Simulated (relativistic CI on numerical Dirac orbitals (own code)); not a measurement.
Ta³⁺: relativistic CI calculation

Ta³⁺. Computed at this level: Dirac-Coulomb-Breit CI, KLI orbitals optimised for each configuration, model QED (radiative potential, 1s self-energy scaled to tabulated hydrogen-like ionisation energies), valence Slater integrals scaled by 0.7, multiplet model of photoemission in the sudden approximation in a parametric crystal field (relativistic CI on numerical Dirac orbitals, in-house).

## Input file
```
atom Ta  Z=73  charge=3  electrons=70
nucleus A=181  rms_radius_fm=5.3507
hamiltonian dirac-coulomb  breit=on  qed=on  c_scale=1
orbitals kli  potential=per-configuration
slater_scale 0.7
correlation none
mixing on
configurations
  [Xe] 4f14 5d2
  [Xe] 4f14 5d
end
photoemission 5d valence T=300 lorentz=0.42 gauss=0.5
crystal_field D4h 10Dq=29800 Ds=300 Dt=-450
```

The program writes its results to a structured record and prints no log; tables and figures of this report are taken from that record.

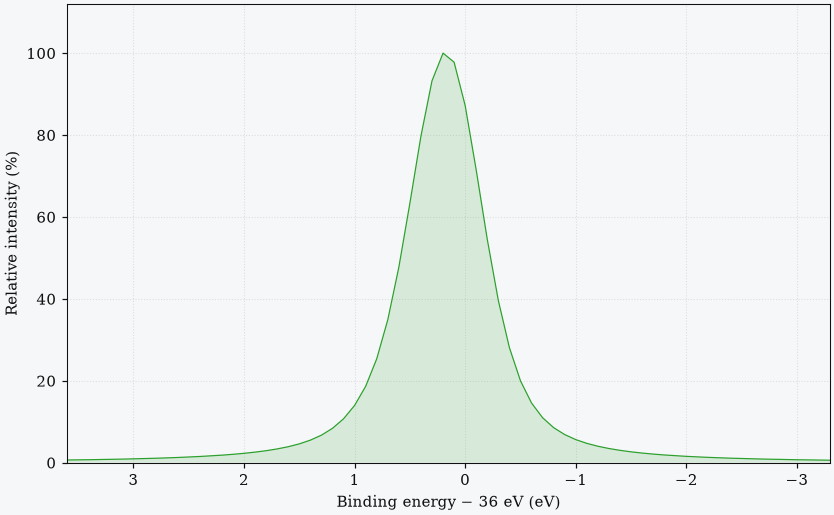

**Figure 1.** 5d valence photoemission of Ta³⁺ (tantalum, Z = 73), [Xe] 4f¹⁴ 5d², in a field of D4h symmetry with 10Dq = 29,800, Ds = 300, Dt = −450 cm⁻¹. Multiplet model: relativistic Dirac–Coulomb–Breit theory, one configuration a step, Slater integrals scaled by 0.7, 300 K, Voigt broadening (Lorentzian 0.42 eV, Gaussian 0.5 eV full widths), computed with a radial Dirac CI code. The main maxima lie at 36.2 eV (100), heights in % of the largest; the centroid is at 36.2 eV. The ground state has S = 0.99.

## Summary

- outcome: converged
- hardware: 1 CPU thread, shared host
- CPU time: 0.56 s

## Remarks

Caveats: free-ion energies without screening by ligands, so binding energies differ from solids by tens of eV.
